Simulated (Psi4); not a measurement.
## Geometry relaxation, with input and output: OF₂ (part 3 of 4)

Continued. System: OF₂ (oxygen difluoride). Method: wB97X-D/pcseg-3, RKS (Psi4 1.11). The geometry comes from this level: GFN2-xTB.

Geometry of the input (Å):
```
F  0.9562  -0.3305  0.4909
O  0.0007  0.5449  0.0601
F  -0.9569  -0.2144  -0.5510
```

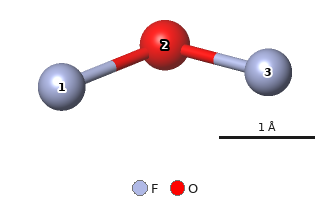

The input geometry (ball-and-stick view, seen at an oblique angle; atoms are numbered from 1 in the order of the input).

### The program's output, continued
```
	        --- Internal Coordinate Step in ANG or DEG, aJ/ANG or AJ/DEG ---
	-------------------------------------------------------------------------------
	           Coordinate      Previous         Force          Change          New
	           ----------      --------        ------          ------        ------
	               R(1,2)       1.37993       -0.00216       -0.00030       1.37963
	               R(2,3)       1.38010       -0.00285       -0.00038       1.37972
	             B(1,2,3)     103.91597       -0.00003       -0.05513     103.86084
	-------------------------------------------------------------------------------

	                                 ==> Convergence Check <==

	Measures of convergence in internal coordinates in au.

	Criteria marked as inactive (o), active & met (*), and active & unmet ( ).

	----------------------------------------------------------------------------------------------
	   Step    Total Energy     Delta E     Max Force     RMS Force      Max Disp      RMS Disp
	----------------------------------------------------------------------------------------------
	  Convergence Criteria              o    1.50e-05 *    1.00e-05 *    6.00e-05 *    4.00e-05 *
	----------------------------------------------------------------------------------------------
	     3    -274.71798695   -5.88e-05 o    4.07e-04      3.44e-04      9.62e-04      7.65e-04    ~
	----------------------------------------------------------------------------------------------

Next Geometry in Ang
	Fragment 1 (Ang)

	    F   1.0710905420  -0.3098707376  -0.0000000000
	    O   0.0321174635   0.5978329174   0.0000000000
	    F  -1.0981279610  -0.1934830581  -0.0000000000

    Structure for next step:
    Molecular point group: c1
    Full point group: Cs

    Geometry (in Angstrom), charge = 0, multiplicity = 1:

    F            1.071089647459    -0.309859034451    -0.000000000000
    O            0.032116568923     0.597844620595     0.000000000000
    F           -1.098128855618    -0.193471354965    -0.000000000000

gradient() will perform analytic gradient computation.

  ==> Geometry <==

    Molecular point group: c1
    Full point group: Cs

    Geometry (in Angstrom), charge = 0, multiplicity = 1:

       Center              X                  Y                   Z               Mass
    ------------   -----------------  -----------------  -----------------  -----------------
         F            1.071089647459    -0.309859034451    -0.000000000000    18.998403162730
         O            0.032116568923     0.597844620595     0.000000000000    15.994914619570
         F           -1.098128855618    -0.193471354965    -0.000000000000    18.998403162730

  Running in c1 symmetry.

  Rotational constants: A =      2.06922  B =      0.37606  C =      0.31822 [cm^-1]
  Rotational constants: A =  62033.60525  B =  11273.92277  C =   9540.11264 [MHz]
  Nuclear repulsion =   74.962783816026885

  Charge       = 0
  Multiplicity = 1
  Electrons    = 26
  Nalpha       = 13
  Nbeta        = 13

   => Molecular Quadrature <=

    Radial Scheme          =       TREUTLER
    Pruning Scheme         =           NONE
    Nuclear Scheme         =       TREUTLER

    Blocking Scheme        =         OCTREE
    BS radius alpha        =              1
    Pruning alpha          =              1
    Radial Points          =             99
    Spherical Points       =            590
    Total Points           =         172038
    Total Blocks           =           1312
    Max Points             =            256
    Max Functions          =            174
    Weights Tolerance      =       1.00E-15

  ==> MemDFJK: Density-Fitted J/K Matrices <==

    J tasked:                   Yes
    K tasked:                   Yes
    wK tasked:                  Yes
    Omega:                2.000E-01
    Memory [MiB]:               416
    Algorithm:                 Core
    Schwarz Cutoff:           1E-12
    Mask sparsity (%):       1.0926
    Fitting Condition:        1E-10

   => Auxiliary Basis Set <=

  Basis Set: (PCSEG-3 AUX)
    Blend: DEF2-UNIVERSAL-JKFIT
    Number of shells: 75
    Number of basis functions: 231
    Number of Cartesian functions: 279
    Spherical Harmonics?: true
    Max angular momentum: 4

  Cached 100.0% of DFT collocation blocks in 0.711 [GiB].

  Minimum eigenvalue in the overlap matrix is 4.3742458575E-04.
  Reciprocal condition number of the overlap matrix is 7.9940406804E-05.
    Using symmetric orthogonalization.

  ==> Iterations <==

                           Total Energy        Delta E     RMS |[F,P]|

   @DF-RKS iter   0:  -274.71840724566368   -2.74718e+02   9.50379e-06
   @DF-RKS iter   1:  -274.71798725928056    4.19986e-04   2.17716e-06 DIIS
   @DF-RKS iter   2:  -274.71798726864273   -9.36217e-09   2.56681e-06 DIIS
   @DF-RKS iter   3:  -274.71798732909406   -6.04513e-08   6.03556e-07 DIIS
   @DF-RKS iter   4:  -274.71798733457229   -5.47823e-09   1.58015e-07 DIIS
   @DF-RKS iter   5:  -274.71798733562741   -1.05513e-09   5.82074e-08 DIIS
   @DF-RKS iter   6:  -274.71798733567613   -4.87148e-11   2.26002e-08 DIIS
   @DF-RKS iter   7:  -274.71798733568141   -5.28644e-12   6.40034e-09 DIIS
  Energy and wave function converged.

  ==> Post-Iterations <==

   Electrons on quadrature grid:
      Ntotal   =   26.0000001495 ; deviation = 1.495e-07

    Final Occupation by Irrep:
              A
    DOCC [    13 ]
    NA   [    13 ]
    NB   [    13 ]

  @DF-RKS Final Energy:  -274.71798733568141

   => Energetics <=

    Nuclear Repulsion Energy =             74.9627838160268851
    One-Electron Energy =                -530.6117858661236824
    Two-Electron Energy =                 201.7045456100070169
    DFT Exchange-Correlation Energy =     -20.7734671849492294
    Empirical Dispersion Energy =          -0.0000637106424091
    VV10 Nonlocal Energy =                  0.0000000000000000
    Total Energy =                       -274.7179873356814142

Computation Completed

Properties will be evaluated at   0.000000,   0.000000,   0.000000 [a0]

Properties computed using the SCF density matrix

 Multipole Moments:

 ------------------------------------------------------------------------------------
     Multipole            Electronic (a.u.)      Nuclear  (a.u.)        Total (a.u.)
 ------------------------------------------------------------------------------------

 L = 1.  Multiply by 2.5417464519 to convert [e a0] to [Debye]
 Dipole X            :         -0.0197734            0.0256619            0.0058885
 Dipole Y            :         -0.3699801            0.4776915            0.1077114
 Dipole Z            :          0.0000000            0.0000000            0.0000000
 Magnitude           :                                                    0.1078722

 ------------------------------------------------------------------------------------

	total time  =          7 seconds =       0.12 minutes

         ------------------------------------------------------------
                                   SCF GRAD
         ------------------------------------------------------------

  ==> Geometry <==

    Molecular point group: c1
    Full point group: Cs

    Geometry (in Angstrom), charge = 0, multiplicity = 1:

       Center              X                  Y                   Z               Mass
    ------------   -----------------  -----------------  -----------------  -----------------
         F            1.071089647459    -0.309859034451    -0.000000000000    18.998403162730
         O            0.032116568923     0.597844620595     0.000000000000    15.994914619570
         F           -1.098128855618    -0.193471354965    -0.000000000000    18.998403162730

  Nuclear repulsion =   74.962783816026885

   => Molecular Quadrature <=

    Radial Scheme          =       TREUTLER
    Pruning Scheme         =           NONE
    Nuclear Scheme         =       TREUTLER

    Blocking Scheme        =         OCTREE
    BS radius alpha        =              1
    Pruning alpha          =              1
    Radial Points          =             99
    Spherical Points       =            590
    Total Points           =         172038
    Total Blocks           =           1312
    Max Points             =            256
    Max Functions          =            174
    Weights Tolerance      =       1.00E-15

  -Total Gradient:
     Atom            X                  Y                   Z
    ------   -----------------  -----------------  -----------------
       1       -0.000005435351    -0.000000995798     0.000000000000
       2        0.000035436983     0.000008417034     0.000000000000
       3       -0.000031069829    -0.000027003640    -0.000000000000

	total time  =          4 seconds =       0.07 minutes

    			-----------------------------------------

    			 OPTKING 3.0: for geometry optimizations

    			        with contributions from

    			-----------------------------------------

	                            ===> Fragment 1 <==

	 Z (Atomic Numbers)          Masses                          Geom
	       9.000000            18.998403          2.02406609 -0.58554871 -0.00000000
	       8.000000            15.994915          0.06069152  1.12976260  0.00000000
	       9.000000            18.998403         -2.07516279 -0.36560787 -0.00000000

	 - Coordinate -           - BOHR/RAD -       - ANG/DEG -
	 R(1,2)           =         2.607131           1.379634
	 R(2,3)           =         2.607299           1.379723
	 B(1,2,3)         =         1.812714         103.860837

	        --- Internal Coordinate Step in ANG or DEG, aJ/ANG or AJ/DEG ---
	-------------------------------------------------------------------------------
	           Coordinate      Previous         Force          Change          New
	           ----------      --------        ------          ------        ------
	               R(1,2)       1.37963        0.00006        0.00001       1.37964
	               R(2,3)       1.37972       -0.00030       -0.00004       1.37968
	             B(1,2,3)     103.86084       -0.00000       -0.00003     103.86081
	-------------------------------------------------------------------------------

	                                 ==> Convergence Check <==

	Measures of convergence in internal coordinates in au.

	Criteria marked as inactive (o), active & met (*), and active & unmet ( ).

	----------------------------------------------------------------------------------------------
	   Step    Total Energy     Delta E     Max Force     RMS Force      Max Disp      RMS Disp
	----------------------------------------------------------------------------------------------
	  Convergence Criteria              o    1.50e-05 *    1.00e-05 *    6.00e-05 *    4.00e-05 *
	----------------------------------------------------------------------------------------------
	     4    -274.71798734   -3.84e-07 o    3.69e-05      2.18e-05      7.64e-05      4.44e-05    ~
	----------------------------------------------------------------------------------------------

Next Geometry in Ang
	Fragment 1 (Ang)

	    F   1.0710833720  -0.3098614112  -0.0000000000
	    O   0.0321002276   0.5978383874   0.0000000000
	    F  -1.0981062389  -0.1934627450  -0.0000000000

    Structure for next step:
    Molecular point group: c1
    Full point group: Cs

    Geometry (in Angstrom), charge = 0, multiplicity = 1:

    F            1.071082462985    -0.309861757958    -0.000000000000
    O            0.032099318567     0.597838040655     0.000000000000
    F           -1.098107147924    -0.193463091752    -0.000000000000

gradient() will perform analytic gradient computation.

  ==> Geometry <==

    Molecular point group: c1
    Full point group: Cs

    Geometry (in Angstrom), charge = 0, multiplicity = 1:

       Center              X                  Y                   Z               Mass
    ------------   -----------------  -----------------  -----------------  -----------------
         F            1.071082462985    -0.309861757958    -0.000000000000    18.998403162730
         O            0.032099318567     0.597838040655     0.000000000000    15.994914619570
         F           -1.098107147924    -0.193463091752    -0.000000000000    18.998403162730

  Running in c1 symmetry.

  Rotational constants: A =      2.06927  B =      0.37607  C =      0.31823 [cm^-1]
  Rotational constants: A =  62035.15831  B =  11274.21613  C =   9540.35944 [MHz]
  Nuclear repulsion =   74.963748728350225

  Charge       = 0
  Multiplicity = 1
  Electrons    = 26
  Nalpha       = 13
  Nbeta        = 13

   => Auxiliary Basis Set <=

  Basis Set: (PCSEG-3 AUX)
    Blend: DEF2-UNIVERSAL-JKFIT
    Number of shells: 75
    Number of basis functions: 231
    Number of Cartesian functions: 279
    Spherical Harmonics?: true
    Max angular momentum: 4

  Cached 100.0% of DFT collocation blocks in 0.711 [GiB].

  Minimum eigenvalue in the overlap matrix is 4.3738501767E-04.
  Reciprocal condition number of the overlap matrix is 7.9932537942E-05.
    Using symmetric orthogonalization.

  ==> Iterations <==

                           Total Energy        Delta E     RMS |[F,P]|

   @DF-RKS iter   0:  -274.71800705063657   -2.74718e+02   5.76032e-07
   @DF-RKS iter   1:  -274.71798733137581    1.97193e-05   1.63078e-07 DIIS
   @DF-RKS iter   2:  -274.71798733142145   -4.56453e-11   1.53019e-07 DIIS
   @DF-RKS iter   3:  -274.71798733162245   -2.00998e-10   4.20231e-08 DIIS
   @DF-RKS iter   4:  -274.71798733163831   -1.58593e-11   3.49678e-09 DIIS
  Energy and wave function converged.

  ==> Post-Iterations <==

   Electrons on quadrature grid:
      Ntotal   =   26.0000001494 ; deviation = 1.494e-07

    Orbital Energies [Eh]
    ---------------------

    Doubly Occupied:

       1A    -24.895447     2A    -24.895437     3A    -19.478291
       4A     -1.467574     5A     -1.347418     6A     -1.047369
       7A     -0.722227     8A     -0.677454     9A     -0.656481
      10A     -0.562009    11A     -0.543454    12A     -0.540648
      13A     -0.429339

    Virtual:

      14A     -0.000390    15A      0.032802    16A      0.225895
      17A      0.227255    18A      0.229629    19A      0.276437
      20A      0.299492    21A      0.319764    22A      0.330159
      23A      0.330544    24A      0.406928    25A      0.415084
      26A      0.745413    27A      0.755053    28A      0.810910
      29A      0.866699    30A      0.881373    31A      0.909330
      32A      0.911950    33A      0.912148    34A      0.988325
      35A      1.027664    36A      1.060418    37A      1.111155
      38A      1.117749    39A      1.139207    40A      1.147510
      41A      1.147639    42A      1.149285    43A      1.196136
      44A      1.305333    45A      1.393381    46A      1.422230
      47A      1.429848    48A      1.501675    49A      1.559223
      50A      1.614650    51A      2.037434    52A      2.292233
      53A      2.293319    54A      2.332964    55A      2.422298
      56A      2.440623    57A      2.858743    58A      2.886554
      59A      2.922941    60A      3.001363    61A      3.002725
      62A      3.010079    63A      3.024869    64A      3.096146
      65A      3.114617    66A      3.148158    67A      3.223228
      68A      3.335028    69A      3.382287    70A      3.465043
      71A      3.508277    72A      3.562852    73A      3.577057
      74A      3.616188    75A      3.645068    76A      3.808125
      77A      3.832366    78A      3.836991    79A      3.859661
      80A      3.933976    81A      3.938724    82A      3.967525
      83A      4.062928    84A      4.144273    85A      4.194553
      86A      4.221722    87A      4.232404    88A      4.240843
      89A      4.327145    90A      4.411055    91A      4.519318
      92A      4.944772    93A      4.991953    94A      5.039045
      95A      5.064032    96A      5.081726    97A      5.160759
      98A      6.272341    99A      6.343797   100A      6.801008
     101A      6.840221   102A      6.867526   103A      7.123573
     104A      7.149915   105A      7.325969   106A      7.444529
     107A      7.470108   108A      7.492062   109A      7.611035
     110A      7.637126   111A      7.637177   112A      8.181881
     113A      8.284000   114A      8.286963   115A      8.287096
     116A      8.287255   117A      8.291518   118A      8.296410
     119A      8.312365   120A      8.376847   121A      8.406751
     122A      8.448601   123A      8.483689   124A      8.495962
     125A      8.497158   126A      8.513997   127A      8.534714
     128A      8.541799   129A      8.554122   130A      8.658895
     131A      8.833938   132A      8.839562   133A      8.898227
     134A      9.137001   135A      9.173877   136A      9.723126
     137A      9.838056   138A      9.862519   139A      9.891197
     140A      9.938963   141A     10.137531   142A     10.155112
     143A     10.364208   144A     10.612649   145A     10.683889
     146A     11.082714   147A     11.186458   148A     11.396027
     149A     11.444219   150A     11.467728   151A     11.472584
     152A     11.484745   153A     11.622731   154A     11.707789
     155A     11.734933   156A     11.809832   157A     12.393241
     158A     12.458332   159A     12.460129   160A     12.570297
     161A     12.649057   162A     12.678922   163A     22.020855
     164A     22.076100   165A     22.101764   166A     22.305343
     167A     22.551994   168A     26.831172   169A     26.863017
     170A     26.866922   171A     26.872357   172A     27.093186
     173A     27.122427   174A     27.127123   175A     27.205926
     176A     27.382852   177A     27.403576   178A     43.949613
     179A     56.114709   180A     56.122320
```

Cost: the Psi4 run behind this (3 atoms in its input) took 66 s of wall time on one thread of Intel Xeon Platinum 8375C (Ice Lake). The host was shared, so the time is rough.
